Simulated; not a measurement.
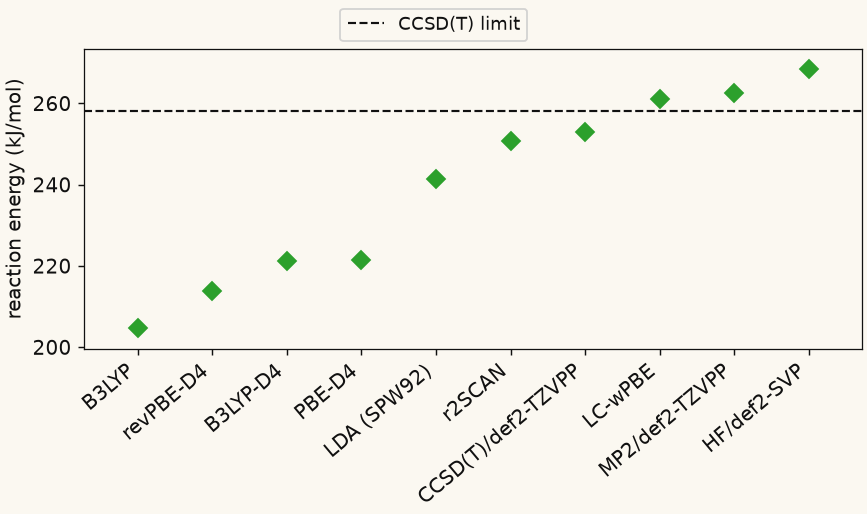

Electronic reaction energy of SnH₂O₂Br₂ ([OH][Sn]([OH])([Br])[Br]) → Br₂ (BrBr) + SnH₂O₂ ([OH][Sn][OH]) [singlet] (SMILES in brackets) at several levels (functionals in def2-TZVPP unless a basis is named), isolated molecules at PBE0-D4 triple-zeta geometries, minima by their frequencies, no zero-point or thermal terms. The line is frozen-core CCSD(T) at the basis limit (MP2 extrapolated from triple and quadruple zeta, plus CCSD(T) less MP2 in a smaller set). No dispersion term is added to B3LYP, r2SCAN and LC-wPBE. The distance of CCSD(T)/def2-TZVPP, MP2/def2-TZVPP and HF/def2-SVP to the limit includes basis error. Core potentials past Kr. The limit lies 5.3 kJ/mol from CCSD(T)/def2-TZVPP, so the line itself is uncertain by a part of that.

### What range do the values span, the line included?

From 204.7 kJ/mol (B3LYP) to 268.4 kJ/mol (HF/def2-SVP).

### Which level comes closest to the line (CCSD(T) limit), and which misses most?

Closest LC-wPBE (261.0 kJ/mol), against 258.2 kJ/mol; farthest B3LYP (204.7 kJ/mol).

Note: no scalar relativity up to krypton; outer-core shells are correlated without core-valence functions, which makes the correlated values less sure; spin-orbit coupling is left out, and with Sn it can shift these values.
